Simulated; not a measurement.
Consider Pd wire along [111], 7 atoms a period.

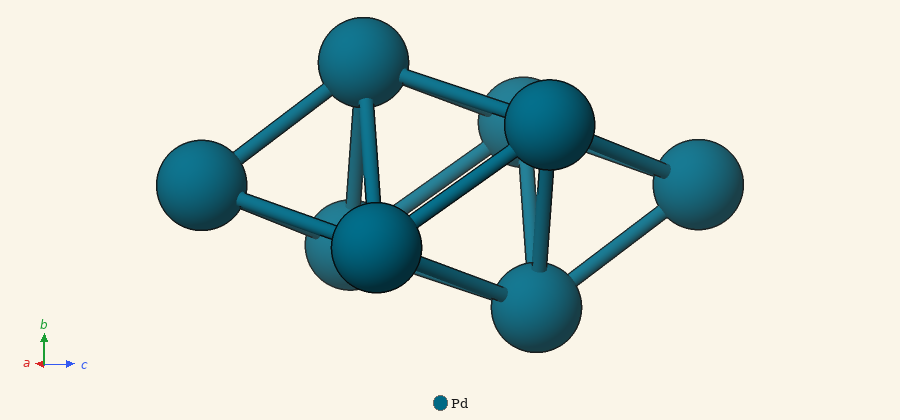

The structure (palladium blue). Some periodic images of atoms are drawn too.

The cell holds 7 atoms: 7 Pd. Its edges and angles: a = 9.586 Å, b = 10.017 Å, c = 6.350 Å, α = 90.0°, β = 90.0°, γ = 90.0°. Vacuum lies along a and b. The structure's axis is c.

```xyz
7
Lattice="9.5860 0.0000 0.0000 0.0000 10.0170 0.0000 0.0000 0.0000 6.3499" Properties=species:S:1:pos:R:3
Pd    4.7930    5.0085    0.0000
Pd    3.4467    4.2316    2.0682
Pd    4.7930    6.5632    2.0690
Pd    6.1393    4.2316    2.0682
Pd    3.4467    5.7854    4.2818
Pd    4.7930    3.4538    4.2809
Pd    6.1393    5.7854    4.2818
```

Computed with an electronic-structure code: DFT PBE, plane waves, PAW; bands of a perfect wire; PAW set soft_1. Settings: cutoff 420 eV, 1×1×13 k-mesh, smearing width 0.05 eV, PAW set soft 1.

Question: Predict the electronic bands.

An even count of 126 valence electrons could fill 63 bands, but bands overlap in energy here, so the system is a metal. Of the bands kept, 2 cross the Fermi level on this path.

Electronic bands along the path, in eV, zero at the Fermi level:

```csv
point,band 61,band 62,band 63,band 64,band 65,band 66,band 67,band 68
Γ,-0.18,-0.12,-0.05,-0.05,0.57,0.59,1.74,2.00
Z,-0.24,-0.14,-0.05,0.12,0.13,1.32,1.34,1.85
```

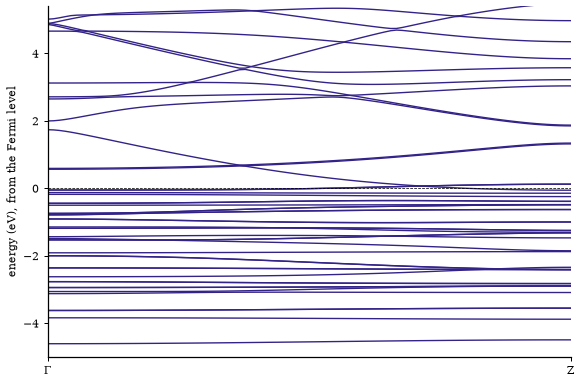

Electronic bands along the path.

Measured cost: 41 s on 4 threads of Arm Neoverse V1, shared host (SCF, bands and DOS, PBE, Pd, 7 atoms, k-mesh 1×1×13, cutoff 420 eV).

[Logs are printed without paths, hosts, clocks, repeated set-up lines and the standing remarks that a program may print on its own settings, such as how far it seeks lower states.]

[Hosts, paths, dates, database ids (printed as entryN), source tags and the programs' standing remarks are cut or masked in the printed files.]
